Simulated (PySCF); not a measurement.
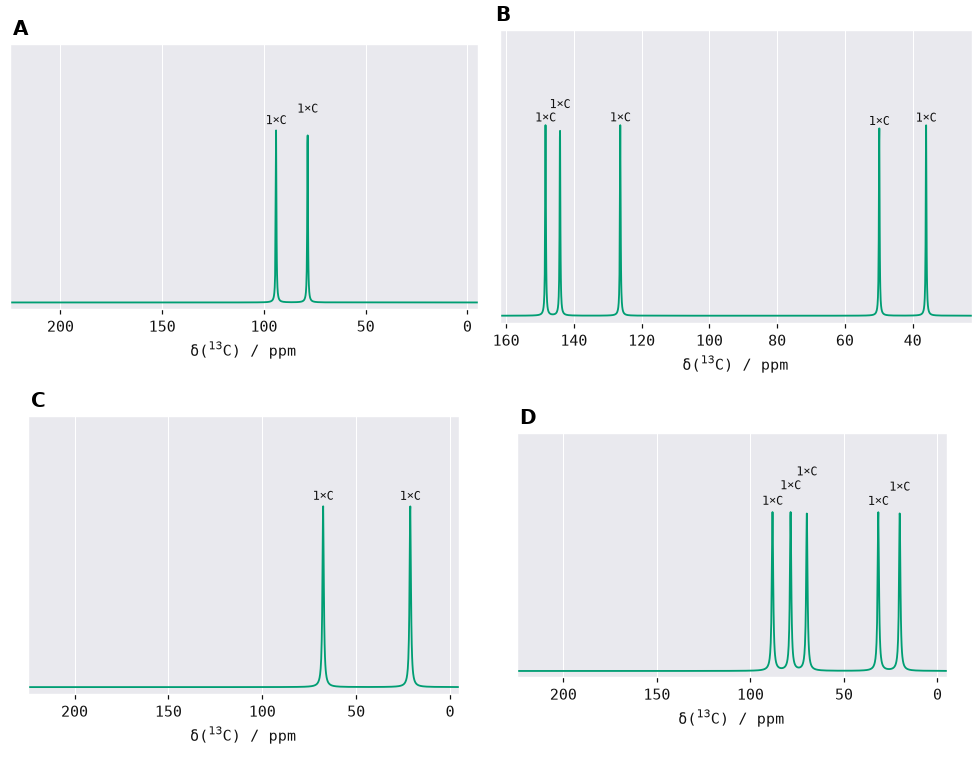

GIAO shifts, WP04/pcSseg-1, PySCF, at a PBE0-D3(BJ)/def2-SVP geometry (no frequency check), against TMS for ¹³C computed at the same level. Gas phase, fully decoupled, line heights follow the number of nuclei, widths are arbitrary (no quadrupolar broadening); values of one conformer, averaged over methyl-type rotors and exact or near symmetry; other conformers aren't averaged in.

### Pair each panel with its molecule.
1. C₅H₆F₂, SMILES FC(F)[C@H]1C=CC1
2. C₂H₅ClOSi₂, SMILES C#C[Si@H](Cl)O[SiH3]
3. C₅H₇F, SMILES C#C[C@@H](C)CF
4. C₂H₁₀OSi₂, SMILES CCO[SiH2][SiH3]

A: 2 (94.0 (1 C), 78.5 (1 C) ppm)
B: 1 (148.4 (1 C), 144.1 (1 C), 126.3 (1 C), 49.9 (1 C), 36.0 (1 C) ppm)
C: 4 (67.6 (1 C), 21.2 (1 C) ppm)
D: 3 (88.2 (1 C), 78.5 (1 C), 69.8 (1 C), 31.6 (1 C), 20.2 (1 C) ppm)

Run times: 4 timed runs behind this (WP04/pcSseg-1 NMR shielding; inputs of 11 to 15 atoms) took 11 to 16 s of wall time each, on one thread of Arm Neoverse V1 or Arm Neoverse V2. The hosts were shared, so the times are rough.
